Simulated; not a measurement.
# Relaxation around Cl on the Br site in KBr

Cl on the Br site in KBr, a crystal with space group Fm3̄m: neutral, in a supercell of 64 atoms. The atoms were relaxed with PBE.

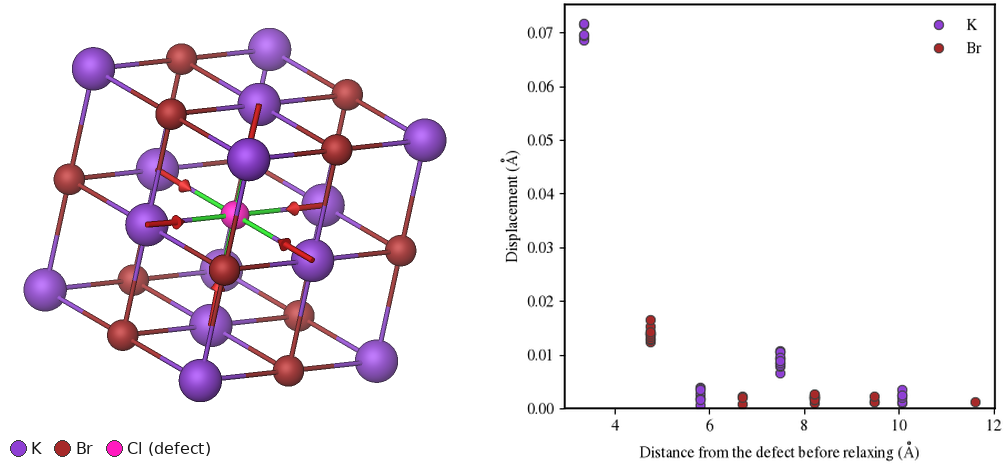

Left: the surroundings of the defect before relaxing, with arrows 21 times as long as the displacements. Right: how far each other atom moves.

The nearest neighbours of the Cl atom are six K. Their distance from it shrinks from 3.35 to 3.28 Å on average. The largest displacement of another atom is 0.07 Å; beyond 6.7 Å, half the shortest distance between a defect and its periodic image, no atom moves by more than 0.02 Å.

Measured cost: 55 s on 4 threads of Arm Neoverse V2, shared host (relaxation of atoms, PBE, K32Br31Cl, 64 atoms, k-mesh 1×1×1, cutoff 420 eV).
